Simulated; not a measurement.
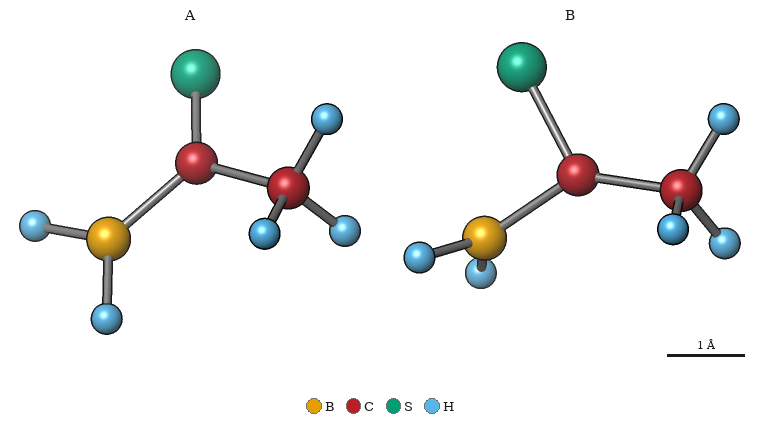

Two geometries of C₂H₅BS, drawn at one scale. One is the start of a relaxation, the other its converged end. The picture is a ball-and-stick view, seen at a tilt.

All numbers below come from RKS B3LYP-D4/6-31G*. Set-up: no spin polarisation; force threshold 0.02 eV/Å; at most 50 steps.

Which of the two is the end point?

Answer. Structure B is the relaxed one. The run prepares an end point of a later path (hydrogen shift) calculation, from a guessed geometry. Over 17 geometry steps the energy falls by 223.0 kJ/mol. The largest force component goes from 12 to 0.0082 eV/Å. An H atom moves most after the best rigid fit: 1.19 Å. Largest moves by element: H 1.19 Å, S 0.92 Å, C 0.29 Å, B 0.14 Å. Some distances before and after: C–S 2.505 → 2.828 Å, C–S 1.413 → 1.650 Å, C–H 1.165 → 1.099 Å, B–H 1.239 → 1.195 Å. Bond angles that change, for instance: B–C–S 120.5° → 91.7°, B–C–C 119.3° → 139.2°, C–C–S 119.9° → 129.1°. Groups turn about B–C by about 90°, C–C by about 30°. Cost: 54 s on 1 thread of Intel(R) Xeon(R) Platinum 8375C CPU @ 2.90GHz (Ice Lake), with other jobs on the host, peak memory 0.16 GiB.
